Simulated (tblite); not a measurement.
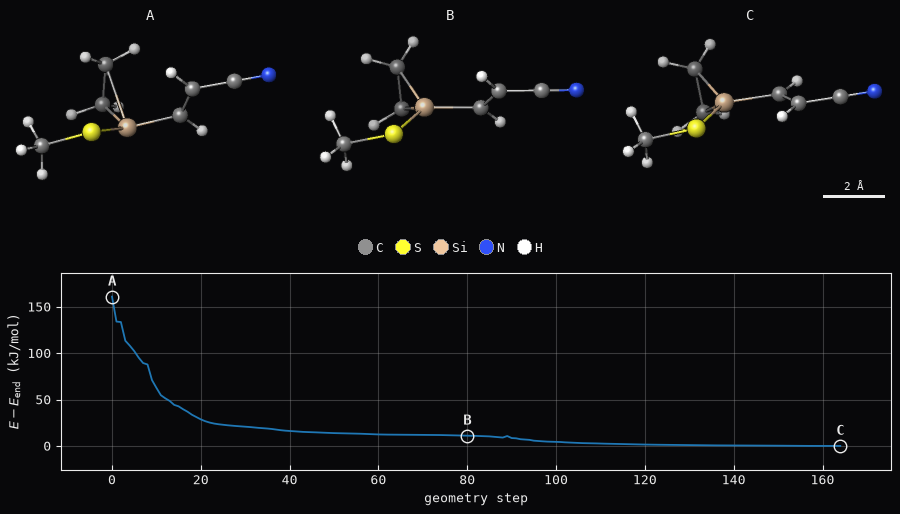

Frames of a relaxation of C₆H₉NSSi, marked on the history of the run. The picture is a ball-and-stick view, seen from a free direction.

Theory: GFN2-xTB geometry optimisation, gas phase in tblite 0.8.0. 

**What happens along the run?**

An H atom moves most after the best rigid fit: 1.64 Å. Largest moves by element: H 1.64 Å, Si 0.86 Å, C 0.70 Å, N 0.61 Å, S 0.27 Å. Near-neighbour distances that change, for instance: C–Si 2.303 → 1.888 Å, C–Si 1.758 → 1.887 Å, C–C 1.468 → 1.540 Å, C–Si 1.824 → 1.859 Å. Bond angles that change, for instance: Si–C–C 90.6° → 66.0°, S–Si–C 98.7° → 122.1°, Si–C–H 98.5° → 120.7°. After 164 geometry steps the energy has fallen by 160.9 kJ/mol. Cost: 5.5 s on 1 thread of Intel(R) Xeon(R) Processor @ 2.50GHz, on a shared host. From step 0 to 80: H atoms move most (0.89 Å), energy −149.8 kJ/mol. From step 80 to 164: an H atom moves most (1.36 Å), energy −11.1 kJ/mol.
